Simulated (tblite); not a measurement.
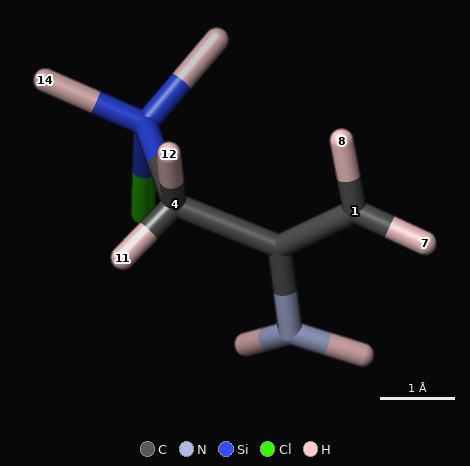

**Figure 1.** The structure (stick view, seen at a tilt; atoms are numbered from 1 in the order of the input). Bond lengths as drawn: Cl–Si 2.07 Å, C–C 1.35 to 1.53 Å, C–H 1.02 to 1.11 Å, C–N 1.35 Å, C–Si 1.90 Å, H–N 1.04 to 1.06 Å and H–Si 1.48 to 1.52 Å.

## Energy and gradient calculation, with input and output: C3H8ClNSi

C3H8ClNSi, computed with GFN1-xTB, R-SCC (tblite 0.8.0).

The geometry: force field.

Output
```
------------------------------------------------------------
  cycle        total energy    energy error   density error
------------------------------------------------------------
      1     -19.97853659188  -2.0194202E+01   5.7291920E-01
      2     -19.98091520530  -2.3786134E-03   1.5548183E-01
      3     -19.95820793684   2.2707268E-02   1.4988668E-01
      4     -20.00933261778  -5.1124681E-02   2.6101272E-02
      5     -20.01086990143  -1.5372837E-03   7.7163826E-03
      6     -20.01101296416  -1.4306274E-04   2.4364237E-03
      7     -20.01102921570  -1.6251544E-05   8.8085888E-04
      8     -20.01103085283  -1.6371248E-06   2.1073890E-04
      9     -20.01103098288  -1.3004711E-07   1.8927708E-05
------------------------------------------------------------

 total:                                   0.007 sec
Energy: -52538.95384113 kJ/mol
HOMO -10.2105 eV
LUMO -5.7148 eV, gap 4.4958 eV
Dipole moment: 0.2968 D, components 0.2275 0.1862 0.0414
atom     charge      dE/dx        dE/dy        dE/dz   (Eh/bohr)
C 1     -0.2171    0.0126469   -0.0456300    0.0331318
C 2      0.1800    0.0109027    0.0092657    0.0229537
N 3     -0.4297   -0.0249222   -0.0223644   -0.0639358
C 4     -0.1637    0.0687422    0.0288394   -0.0055270
Si5      0.3018    0.0172543   -0.0166956   -0.0240328
Cl6     -0.1218    0.0070077    0.0062568    0.0174563
H 7      0.0360   -0.0001890    0.0243656   -0.0142206
H 8      0.0214   -0.0091738    0.0077703   -0.0131146
H 9      0.1967    0.0051610    0.0284955    0.0241612
H 10     0.2078   -0.0001159   -0.0116311    0.0165969
H 11     0.0658   -0.0591275   -0.0187917    0.0025788
H 12     0.0569   -0.0055368    0.0040144    0.0052155
H 13    -0.0665   -0.0215286   -0.0032300    0.0020122
H 14    -0.0679   -0.0011210    0.0093350   -0.0032756
gradient norm 0.154492 Eh/bohr
```

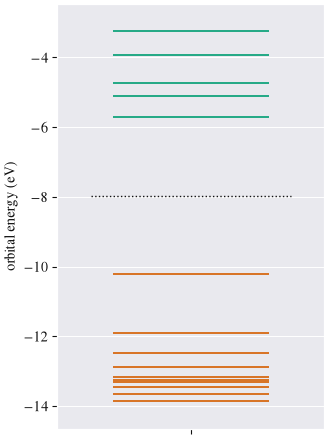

**Figure 2.** Orbital energies near the frontier; the dotted line parts filled from empty levels, and levels within 0.02 eV of each other stand side by side. Highest filled −10.21 eV, lowest empty −5.71 eV, 4.50 eV apart.

This output came from the following input.

The input (job.py)
```python
import json
import numpy as np
from tblite.interface import Calculator

symbols = ["C", "C", "N", "C", "Si", "Cl", "H", "H", "H", "H", "H", "H", "H", "H"]
numbers = np.array([6, 6, 7, 6, 14, 17, 1, 1, 1, 1, 1, 1, 1, 1])
positions = np.array([  # bohr
    [-0.460337, -3.721249, -0.793118],
    [0.687671, -1.591905, -0.000567],
    [2.159012, -1.666172, 2.082856],
    [0.741151, 0.893085, -1.477388],
    [-1.594362, 3.336878, -0.290073],
    [-0.487171, 4.493580, 3.288879],
    [-0.385315, -5.423514, 0.183870],
    [-1.628755, -3.566102, -2.525997],
    [2.389181, 0.032125, 3.137512],
    [1.863081, -3.135434, 3.340658],
    [2.498218, 1.661636, -1.532001],
    [0.110360, 0.495108, -3.406420],
    [-4.338244, 2.477053, -0.100155],
    [-1.579244, 5.659730, -1.853821],
])

calc = Calculator("GFN1-xTB", numbers, positions, charge=0, uhf=0)
calc.set("mixer-damping", 0.8)
calc.set("max-iter", 100)
sp = calc.singlepoint()

print(f"Energy: {sp.get('energy') * 2625.4996:.8f} kJ/mol")
eps = np.atleast_2d(sp.get("orbital-energies")) * 27.211386
occ = np.atleast_2d(sp.get("orbital-occupations"))
filled = occ.sum(axis=0) if eps.shape[0] == 1 else occ[0]
homo = np.nonzero(filled > 0.5)[0].max()
print(f"HOMO {eps[0, homo]:.4f} eV")
if homo + 1 < eps.shape[1]:
    print(f"LUMO {eps[0, homo + 1]:.4f} eV, gap {eps[0, homo + 1] - eps[0, homo]:.4f} eV")
mu = sp.get("dipole") * 2.541746
print(f"Dipole moment: {np.linalg.norm(mu):.4f} D, components " + " ".join(f"{c:.4f}" for c in mu))
q = sp.get("charges")
g = sp.get("gradient")
print("atom     charge      dE/dx        dE/dy        dE/dz   (Eh/bohr)")
for i, s in enumerate(symbols):
    print(f"{s:<2}{i + 1:<3} {q[i]:9.4f} {g[i, 0]:12.7f} {g[i, 1]:12.7f} {g[i, 2]:12.7f}")
print(f"gradient norm {np.linalg.norm(g):.6f} Eh/bohr")
out = {k: np.asarray(sp.get(k)).tolist() for k in ("energy", "gradient", "charges", "dipole", "orbital-energies", "orbital-occupations")}
out.update(symbols=symbols, positions=(positions * 0.529177210903).tolist())
json.dump(out, open("results.json", "w"))
```

Launched with:
```bash
python job.py
```

Key numbers

```tsv
quantity	value
outcome	converged
total energy	−20.011031 hartree
basis functions	50
largest force	3.844 eV/Å
HOMO	−10.21 eV
LUMO	−5.71 eV
dipole moment	0.30 D
hardware	1 thread of Arm Neoverse V2, 24 GiB of memory available, shared host
peak memory	0.068 GiB
```

Notes

Settings chosen away from the usual ones: mixer_damping.

The tblite run behind this (14 atoms in its input) took 0.16 s (wall time) on one thread of Arm Neoverse V2. The machine was shared, so the time is rough.
